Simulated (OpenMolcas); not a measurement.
# Multiconfigurational calculation: Cm⁴⁺ complex (part 2 of 2)

Continued. System: Cm⁴⁺ with 8 ligands (F; square antiprism, 2.26 Å), neutralised by 8 outer point charges of +0.5 e, whose field is part of the energies. Method: state-averaged CASSCF, active space 6 electrons in the shell 5f, basis ANO-RCC-VDZP on the metal and ANO-RCC-VDZP on the ligands, DKH2 scalar Hamiltonian, spin-orbit coupling by RASSI with atomic mean-field integrals (OpenMolcas).

### Log (extracts), continued
```
--- RASSI ---
SPIN-FREE ENERGIES:
  (Shifted by EMIN (a.u.) =     -31989.2507271091)

 SF State       Relative EMIN(au)   Rel lowest level(eV)    D:o, cm**(-1)

     1             0.0000000000        0.0000000000              0.0000
     2             0.0000000000        0.0000000000              0.0000
     3             0.0012878541        0.0350442954            282.6513
     4             0.0012878683        0.0350446828            282.6544
     5             0.0064112371        0.1744586502           1407.1039
     6             0.0106265312        0.2891626451           2332.2540
     7             0.0106265312        0.2891626451           2332.2540
     8             0.0917765066        2.4973659694          20142.6150
     9             0.0924017922        2.5143808563          20279.8493
    10             0.0924017922        2.5143808563          20279.8493
    11             0.0928761851        2.5272897455          20383.9665
    12             0.0928761880        2.5272898261          20383.9671
    13             0.1013593978        2.7581297227          22245.8165
    14             0.1016935358        2.7672220811          22319.1513
    15             0.1017958449        2.7700060532          22341.6055
    16             0.1017958449        2.7700060532          22341.6055
    17             0.1018546861        2.7716072037          22354.5197
    18             0.1019739479        2.7748524832          22380.6946
    19             0.1019739580        2.7748527579          22380.6968
    20             0.1021673825        2.7801161079          22423.1486
    21             0.1021673825        2.7801161079          22423.1486
    22             0.1026722852        2.7938552096          22533.9619
    23             0.1026790721        2.7940398906          22535.4515
    24             0.1050894383        2.8596292951          23064.4657
    25             0.1050894383        2.8596292951          23064.4657
    26             0.1065170562        2.8984767578          23377.7916
    27             0.1065170562        2.8984767578          23377.7916
    28             0.1075075212        2.9254286829          23595.1736
    29             0.1075075212        2.9254286829          23595.1736
    30             0.1082072553        2.9444694177          23748.7475
    31             0.1083241575        2.9476504907          23774.4045
    32             0.1083241606        2.9476505728          23774.4052
    33             0.1083799306        2.9491681519          23786.6453
    34             0.1090767253        2.9681289029          23939.5741
    35             0.1090767253        2.9681289029          23939.5741
    36             0.1117636577        3.0412440573          24529.2876
    37             0.1117636577        3.0412440573          24529.2876
    38             0.1144127746        3.1133302003          25110.7015
    39             0.1206363885        3.2826833617          26476.6269
    40             0.1206882276        3.2840939778          26488.0043
Eigenvalues of complex Hamiltonian:
   -----------------------------------
  (Shifted by EMIN (a.u.) =     -31989.2507271091)

 SO State       Relative EMIN(au)   Rel lowest level(eV)    D:o, cm**(-1)

     1            -0.0677022163        0.0000000000              0.0000
     2            -0.0584676532        0.2512852620           2026.7523
     3            -0.0543250918        0.3640101027           2935.9395
     4            -0.0543250918        0.3640101015           2935.9395
     5            -0.0414466139        0.7144513381           5762.4387
     6            -0.0414466139        0.7144513390           5762.4387
     7            -0.0407474819        0.7334756889           5915.8804
     8            -0.0390239526        0.7803753103           6294.1514
     9            -0.0390239475        0.7803754492           6294.1525
    10            -0.0279095408        1.0828138615           8733.4828
    11            -0.0279095408        1.0828138627           8733.4828
    12            -0.0271896919        1.1024019501           8891.4714
    13            -0.0270290841        1.1067723107           8926.7207
    14            -0.0270290841        1.1067723111           8926.7207
    15            -0.0262808345        1.1271332183           9090.9425
    16            -0.0262808341        1.1271332301           9090.9426
    17            -0.0179509576        1.3538007165          10919.1392
    18            -0.0179364485        1.3541955283          10922.3235
    19            -0.0177236136        1.3599870618          10969.0354
    20            -0.0167541755        1.3863668158          11181.8025
    21            -0.0167541755        1.3863668166          11181.8025
    22            -0.0151987590        1.4286918546          11523.1769
    23            -0.0151987590        1.4286918547          11523.1769
    24            -0.0144803687        1.4482402524          11680.8454
    25            -0.0144803642        1.4482403752          11680.8464
    26            -0.0102438679        1.5635213110          12610.6498
    27            -0.0102438679        1.5635213111          12610.6498
    28            -0.0077857308        1.6304106287          13150.1486
    29            -0.0077857308        1.6304106287          13150.1486
    30            -0.0065753712        1.6633461916          13415.7918
    31            -0.0064788333        1.6659731230          13436.9794
    32            -0.0049580973        1.7073544569          13770.7424
    33            -0.0049580945        1.7073545325          13770.7430
    34            -0.0038243418        1.7382055166          14019.5730
    35            -0.0038243417        1.7382055171          14019.5730
    36            -0.0034005342        1.7497379066          14112.5880
    37            -0.0034005342        1.7497379064          14112.5880
    38            -0.0032478680        1.7538921665          14146.0943
    39            -0.0019456044        1.7893285648          14431.9082
    40            -0.0019456044        1.7893285646          14431.9082
    41             0.0029521670        1.9226037124          15506.8447
Weights of the five most important spin-orbit-free states for each spin-orbit state.

 SO State  Total energy (au)           Spin-free states, spin, and weights
 -------------------------------------------------------------------------------------------------------
    1        -0.067702       2 3.0  0.1148    1 3.0  0.1148    3 3.0  0.0892    4 3.0  0.0892   11 2.0  0.0815
    2        -0.058468       2 3.0  0.2415    1 3.0  0.2415   11 2.0  0.1068   12 2.0  0.1068    3 3.0  0.0943
    3        -0.054325       7 3.0  0.1418    3 3.0  0.1223    4 3.0  0.1223    5 3.0  0.1121   10 2.0  0.0953
    4        -0.054325       6 3.0  0.1418    3 3.0  0.1223    4 3.0  0.1223    5 3.0  0.1121    9 2.0  0.0953
    5        -0.041447       3 3.0  0.1998    4 3.0  0.1998    2 3.0  0.1295    1 3.0  0.1295    7 3.0  0.0614
    6        -0.041447       3 3.0  0.1998    4 3.0  0.1998    1 3.0  0.1295    2 3.0  0.1295    6 3.0  0.0614
    7        -0.040747       2 3.0  0.2280    1 3.0  0.2280    5 3.0  0.1767    6 3.0  0.0897    7 3.0  0.0897
    8        -0.039024       3 3.0  0.3041    2 3.0  0.1236    1 3.0  0.1236    5 3.0  0.1029    7 3.0  0.0877
    9        -0.039024       4 3.0  0.3041    2 3.0  0.1236    1 3.0  0.1236    5 3.0  0.1029    7 3.0  0.0877
   10        -0.027910       3 3.0  0.1664    4 3.0  0.1664    5 3.0  0.1564    6 3.0  0.1373    2 3.0  0.1288
   11        -0.027910       3 3.0  0.1664    4 3.0  0.1664    5 3.0  0.1564    7 3.0  0.1373    1 3.0  0.1288
   12        -0.027190       3 3.0  0.2152    4 3.0  0.2152    1 3.0  0.1430    2 3.0  0.1430    6 3.0  0.0914
```

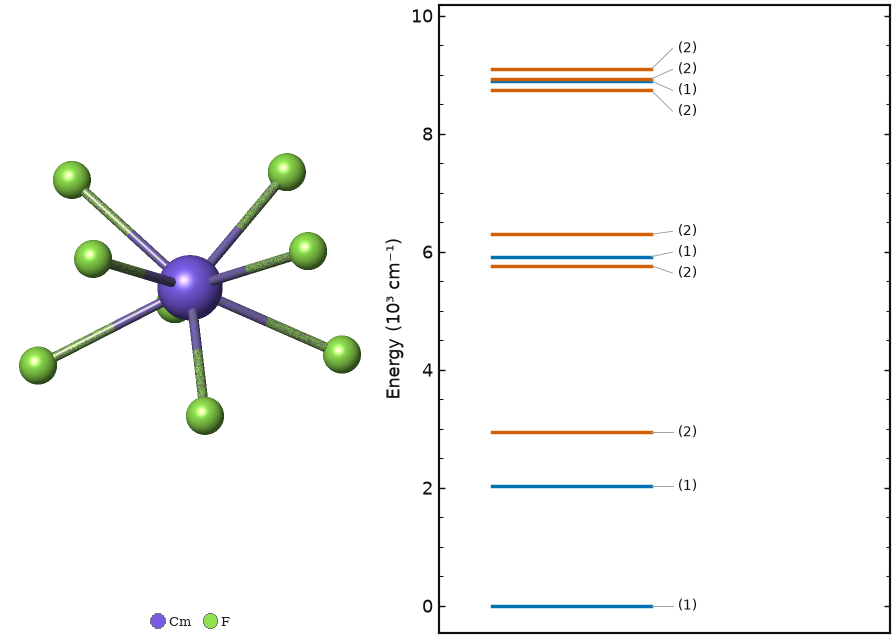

**Figure 1.** Cm⁴⁺ (5f⁶) with 8 ligands, F⁻, at 2.26 Å (arrangement: square antiprism, D4d), axial distortion 1.1, neutralised by outer point charges of +0.5 e, and its levels. Labels give the representation in O, Td, D4 or D3 as the site allows (double group for half-integer spin) where it could be assigned and, in brackets, the degeneracy; spin-free states, where drawn, share the zero of the spin-orbit levels. The ground level is non-degenerate, 57 % from states of spin multiplicity 7 (of the 140 states of multiplicity 5, 86 enter the spin-orbit step). The next level lies at 2,030 cm⁻¹. The active orbitals hold 98 to 99 % metal character (Löwdin), and the Mulliken charge of the metal is +2.90.

### Results in brief

- outcome: converged
- energy of the lowest spin-free term: −31989.25073 hartree
- energy of the lowest spin-orbit level: −31989.31843 hartree
- largest spread among components of a term: 0.3 cm⁻¹
- hardware: 1 thread of Arm Neoverse V2, 24 GiB of memory available, shared host
- wall time: 4.8 min
- peak memory: 1 GiB

### Remarks

Without dynamic correlation the splittings between terms come out too large, often by 20 to 50 %. Limits: high states of lower spin cut, order of 5f levels may be wrong; covalent bonds, ligand orbitals missing from the active space; distances are set from ionic radii, not optimised; spin-free states above about 39,000 cm⁻¹ are left out of the spin-orbit step.
